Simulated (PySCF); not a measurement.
**Changing the system itself: SiI⁺**

One physical setting of the base script is moved in each run, with the edits that it forces.

Method: each script names its method and basis; program: PySCF 2.14.0.

4 further runs of the same task are left out: 1 for a known fault of the program, 3 that didn't finish.

**1. The starting structure**

SiI⁺: 2 atoms, charge 1, spin multiplicity 1.

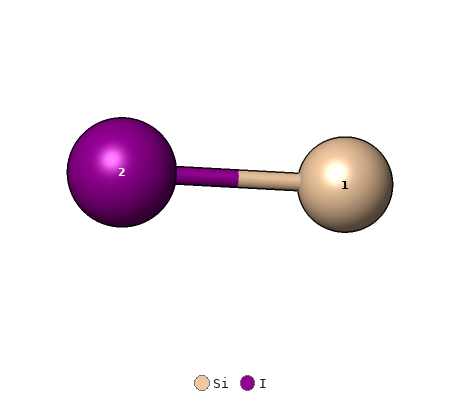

As it starts; silicon light orange, iodine purple; atoms are numbered from 1 in the order of the file.

**2. The base run**

File input.py:

```python
from pyscf import gto, scf

mol = gto.M(
    atom='Si 0 0 0; I 0 0 2.399',
    basis='crenbl',
    ecp={'Si': 'crenbl', 'I': 'crenbl'},
    charge=1,
    spin=0,
    verbose=4,
)
mf = scf.RHF(mol)
mf.kernel()
mf.dip_moment()
print('orbital energies (hartree):', mf.mo_energy[..., max(0, mol.nelec[1]-3):mol.nelec[0]+3].round(4))
```

The run is started by

```bash
$ OMP_NUM_THREADS=1 python input.py
```

Its log is not repeated here.

In short: E(SCF) = -112.885307 Eh, 10 cycles.

The bond length is a typed value, not an optimised one. The dipole of an ion depends on the origin.

**3. Bond 0.5 Å**

Run 1 changes bond length: 2.399 Å → 0.5 Å.

input.py, as its differences from that of step 2:

```diff
@@ -3,3 +3,3 @@
 mol = gto.M(
-    atom='Si 0 0 0; I 0 0 2.399',
+    atom='Si 0 0 0; I 0 0 0.5',
     basis='crenbl',
```

The run is started by

```bash
$ OMP_NUM_THREADS=1 python input.py
```

Standard output, shortened:

```text
[lines on the frontier levels of each cycle are left out]
PySCF version 2.14.0

[INPUT] verbose = 4
[INPUT] num. atoms = 2
[INPUT] num. electrons = 20
[INPUT] charge = 1
[INPUT] spin (= nelec alpha-beta = 2S) = 0
[INPUT] symmetry False subgroup None
[INPUT] Mole.unit = angstrom
[INPUT] Symbol           X                Y                Z      unit          X                Y                Z       unit  Magmom
[INPUT]  1 Si     0.000000000000   0.000000000000   0.000000000000 AA    0.000000000000   0.000000000000   0.000000000000 Bohr   0.0
[INPUT]  2 I      0.000000000000   0.000000000000   0.500000000000 AA    0.000000000000   0.000000000000   0.944863062283 Bohr   0.0

nuclear repulsion = 71.96810068512
number of shells = 18
number of NR pGTOs = 48
number of NR cGTOs = 48
basis = crenbl
ecp = {'Si': 'crenbl', 'I': 'crenbl'}

******** <class 'pyscf.scf.hf.RHF'> ********
method = RHF
initial guess = minao
damping factor = 0
level_shift factor = 0
DIIS = <class 'pyscf.scf.diis.CDIIS'>
diis_start_cycle = 1
diis_space = 8
diis_damp = 0
SCF conv_tol = 1e-09
SCF conv_tol_grad = None
SCF max_cycles = 50
direct_scf = True
direct_scf_tol = 1e-13
Set gradient conv threshold to 3.16228e-05
Initial guess from minao.
init E= -55.1409162693847

cycle= 1 E= -81.9881217467526  delta_E= -26.8  |g|= 2.22  |ddm|= 25.5
cycle= 2 E= -82.4781947304761  delta_E= -0.49  |g|= 0.659  |ddm|= 17.7
cycle= 3 E= -82.5221646804243  delta_E= -0.044  |g|= 0.0522  |ddm|= 5.31
cycle= 4 E= -82.5228159642725  delta_E= -0.000651  |g|= 0.00873  |ddm|= 0.365
cycle= 5 E= -82.5228478391544  delta_E= -3.19e-05  |g|= 0.00245  |ddm|= 0.103
cycle= 6 E= -82.5228513409898  delta_E= -3.5e-06  |g|= 0.000713  |ddm|= 0.0278
cycle= 7 E= -82.5228518461681  delta_E= -5.05e-07  |g|= 0.000167  |ddm|= 0.0113
cycle= 8 E= -82.5228518718467  delta_E= -2.57e-08  |g|= 2.14e-05  |ddm|= 0.00361
cycle= 9 E= -82.5228518720921  delta_E= -2.45e-10  |g|= 1.62e-06  |ddm|= 0.000462
Extra cycle  E= -82.5228518720936  delta_E= -1.42e-12  |g|= 4.71e-07  |ddm|= 3.28e-05
converged SCF energy = -82.5228518720936

WARN: System has nonzero charge 1; the dipole moment is origin-dependent.
Location of origin: [0. 0. 0.]

Dipole moment(X, Y, Z, Debye):  0.00000, -0.00000,  0.96899
orbital energies (hartree): [-0.9882 -0.8712 -0.5324 -0.2248 -0.0934 -0.0541]
```

Wall time 0.78 s (1 thread of Arm Neoverse V1, shared host).

The geometry (0.5 Å) was meant as a poor choice, so the numbers below may not describe SiI⁺ as the base run means it. Result: E(SCF) = -82.522852 Eh, 9 cycles.

**4. Bond 2.471 Å**

Run 2 changes bond length: 2.399 Å → 2.471 Å.

input.py, as its differences from that of step 2:

```diff
@@ -3,3 +3,3 @@
 mol = gto.M(
-    atom='Si 0 0 0; I 0 0 2.399',
+    atom='Si 0 0 0; I 0 0 2.471',
     basis='crenbl',
```

The run is started by

```bash
$ OMP_NUM_THREADS=1 python input.py
```

Standard output, shortened:

```text
[lines on the frontier levels of each cycle are left out]
[... 11 set-up lines left out, the same as in an earlier log ...]
[INPUT]  2 I      0.000000000000   0.000000000000   2.471000000000 AA    0.000000000000   0.000000000000   4.669513253800 Bohr   0.0
[... 1 set-up line left out, the same as in an earlier log ...]
nuclear repulsion = 14.5625456667584
[... 22 set-up lines left out, the same as in an earlier log ...]
init E= -99.3262897171354
cycle= 1 E= -112.267752906796  delta_E= -12.9  |g|= 1.82  |ddm|= 19.1
cycle= 2 E= -111.729473147929  delta_E= 0.538  |g|= 1.76  |ddm|= 13.4
cycle= 3 E= -112.807244378752  delta_E= -1.08  |g|= 0.383  |ddm|= 7.01
cycle= 4 E= -112.880258454212  delta_E= -0.073  |g|= 0.0528  |ddm|=    2
cycle= 5 E= -112.882891724895  delta_E= -0.00263  |g|= 0.0224  |ddm|= 0.254
cycle= 6 E= -112.883575859024  delta_E= -0.000684  |g|= 0.0108  |ddm|= 0.086
cycle= 7 E= -112.883822458305  delta_E= -0.000247  |g|= 0.00399  |ddm|= 0.0672
cycle= 8 E= -112.883856774261  delta_E= -3.43e-05  |g|= 0.000562  |ddm|= 0.03
cycle= 9 E= -112.883856978867  delta_E= -2.05e-07  |g|= 2.72e-05  |ddm|= 0.00436
cycle= 10 E= -112.883856979259  delta_E= -3.93e-10  |g|= 4.45e-06  |ddm|= 0.000459
Extra cycle  E= -112.883856979268  delta_E= -8.5e-12  |g|= 1.62e-06  |ddm|= 4.22e-05
converged SCF energy = -112.883856979268

WARN: System has nonzero charge 1; the dipole moment is origin-dependent.
Location of origin: [0. 0. 0.]

Dipole moment(X, Y, Z, Debye):  0.00000,  0.00000,  2.20734
orbital energies (hartree): [-0.6179 -0.6026 -0.6026 -0.2491 -0.2491 -0.1401]
```

Wall time 0.79 s (1 thread of Arm Neoverse V1, shared host).

Result: E(SCF) = -112.883857 Eh (+0.0395 eV from the base), 10 cycles.

**5. Bond 2.327 Å**

Run 3 changes bond length: 2.399 Å → 2.327 Å.

input.py, as its differences from that of step 2:

```diff
@@ -3,3 +3,3 @@
 mol = gto.M(
-    atom='Si 0 0 0; I 0 0 2.399',
+    atom='Si 0 0 0; I 0 0 2.327',
     basis='crenbl',
```

The run is started by

```bash
$ OMP_NUM_THREADS=1 python input.py
```

Standard output, shortened:

```text
[lines on the frontier levels of each cycle are left out]
[... 11 set-up lines left out, the same as in an earlier log ...]
[INPUT]  2 I      0.000000000000   0.000000000000   2.327000000000 AA    0.000000000000   0.000000000000   4.397392691863 Bohr   0.0
[... 1 set-up line left out, the same as in an earlier log ...]
nuclear repulsion = 15.463708784942
[... 22 set-up lines left out, the same as in an earlier log ...]
init E= -99.3775503329923
cycle= 1 E= -112.305801153064  delta_E= -12.9  |g|=  1.8  |ddm|= 19.2
cycle= 2 E= -112.255530510053  delta_E= 0.0503  |g|= 1.39  |ddm|= 12.9
cycle= 3 E= -112.846738985707  delta_E= -0.591  |g|= 0.282  |ddm|= 6.15
cycle= 4 E= -112.882218320576  delta_E= -0.0355  |g|= 0.0386  |ddm|= 1.49
cycle= 5 E= -112.883677403713  delta_E= -0.00146  |g|= 0.0162  |ddm|= 0.208
cycle= 6 E= -112.884010484683  delta_E= -0.000333  |g|= 0.00735  |ddm|= 0.064
cycle= 7 E= -112.884105560212  delta_E= -9.51e-05  |g|= 0.00214  |ddm|= 0.0544
cycle= 8 E= -112.884112845223  delta_E= -7.29e-06  |g|= 0.000272  |ddm|= 0.0146
cycle= 9 E= -112.884112883687  delta_E= -3.85e-08  |g|= 1.35e-05  |ddm|= 0.00242
cycle= 10 E= -112.88411288379  delta_E= -1.03e-10  |g|= 1.83e-06  |ddm|= 0.00022
Extra cycle  E= -112.884112883792  delta_E= -1.85e-12  |g|= 6.48e-07  |ddm|= 1.51e-05
converged SCF energy = -112.884112883792

WARN: System has nonzero charge 1; the dipole moment is origin-dependent.
Location of origin: [0. 0. 0.]

Dipole moment(X, Y, Z, Debye):  0.00000, -0.00000,  2.84759
orbital energies (hartree): [-0.6236 -0.6216 -0.6216 -0.2399 -0.2399 -0.1096]
```

It took 0.82 s on 1 thread of Arm Neoverse V1, shared host.

This run: E(SCF) = -112.884113 Eh (+0.0325 eV from the base), 10 cycles.

**6. Electric field 0.01 a.u.**

Run 4 changes electric field: none → 0.01 a.u.

input.py, as its differences from that of step 2:

```diff
@@ -11,2 +11,7 @@
 mf = scf.RHF(mol)
+field = 0.01  # electric field along z, atomic units
+h = mf.get_hcore() + field*mol.intor('int1e_r')[2]
+mf.get_hcore = lambda *args: h
+e_nuc = mol.energy_nuc() - field*mol.atom_charges() @ mol.atom_coords()[:, 2]
+mf.energy_nuc = lambda *args: e_nuc
 mf.kernel()
```

The run is started by

```bash
$ OMP_NUM_THREADS=1 python input.py
```

Standard output, shortened:

```text
[lines on the frontier levels of each cycle are left out]
[... 11 set-up lines left out, the same as in an earlier log ...]
[INPUT]  2 I      0.000000000000   0.000000000000   2.399000000000 AA    0.000000000000   0.000000000000   4.533452972832 Bohr   0.0
[... 1 set-up line left out, the same as in an earlier log ...]
nuclear repulsion = 14.9996041444602
[... 22 set-up lines left out, the same as in an earlier log ...]
init E= -99.4017582058909
cycle= 1 E= -112.301087557794  delta_E= -12.9  |g|=  1.8  |ddm|= 19.3
cycle= 2 E= -111.878387149562  delta_E= 0.423  |g|= 1.67  |ddm|= 12.9
cycle= 3 E= -112.827589982233  delta_E= -0.949  |g|= 0.377  |ddm|= 6.98
cycle= 4 E= -112.896388985396  delta_E= -0.0688  |g|= 0.0481  |ddm|=  1.8
cycle= 5 E= -112.898500538081  delta_E= -0.00211  |g|= 0.0204  |ddm|= 0.227
cycle= 6 E= -112.899040362646  delta_E= -0.00054  |g|= 0.0101  |ddm|= 0.0764
cycle= 7 E= -112.899234412641  delta_E= -0.000194  |g|= 0.00374  |ddm|= 0.0635
cycle= 8 E= -112.899260877617  delta_E= -2.65e-05  |g|= 0.000489  |ddm|= 0.0301
cycle= 9 E= -112.899261027046  delta_E= -1.49e-07  |g|= 2.56e-05  |ddm|= 0.00381
cycle= 10 E= -112.899261027446  delta_E= -4e-10  |g|= 3.63e-06  |ddm|= 0.000456
Extra cycle  E= -112.899261027453  delta_E= -6.85e-12  |g|= 1.84e-06  |ddm|= 4.05e-05
converged SCF energy = -112.899261027453

WARN: System has nonzero charge 1; the dipole moment is origin-dependent.
Location of origin: [0. 0. 0.]

Dipole moment(X, Y, Z, Debye): -0.00000, -0.00000,  4.58688
orbital energies (hartree): [-0.6008 -0.5842 -0.5842 -0.2296 -0.2296 -0.1078]
```

Wall time 0.79 s (1 thread of Arm Neoverse V1, shared host).

This run: E(SCF) = -112.899261 Eh, 10 cycles.

**7. Side by side**

```
                     run  E(SCF) (hartree)  from base (eV)  cycles  gap (eV)
                    base       -112.885307               0      10      9.99
bond 0.5 Å (poor choice)        -82.522852       +826.2045       9      8.37
            bond 2.471 Å       -112.883857         +0.0395      10      9.62
            bond 2.327 Å       -112.884113         +0.0325      10     10.39
electric field 0.01 a.u.       -112.899261  not comparable      10      9.65
```

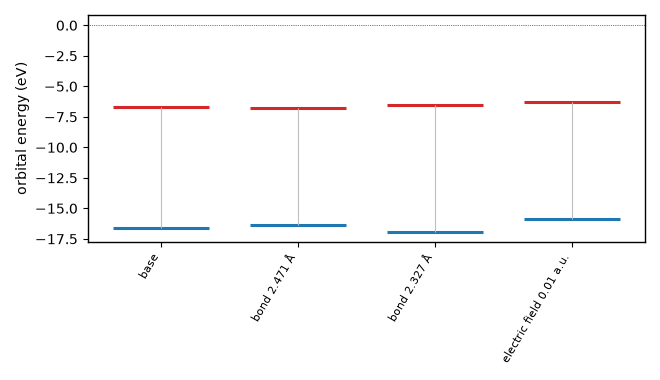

Highest filled (blue) and lowest empty (red) level of each run. Unsound runs are left out.

**Reading.** Of the runs whose energies can be compared, “bond 0.5 Å” moves the SCF energy most (+826.204 eV). With bond 0.5 Å the frontier gap moves by over 1.5 eV, which can mean another electronic state rather than the bond length alone. Rows marked «poor choice» come from settings spoiled on purpose.
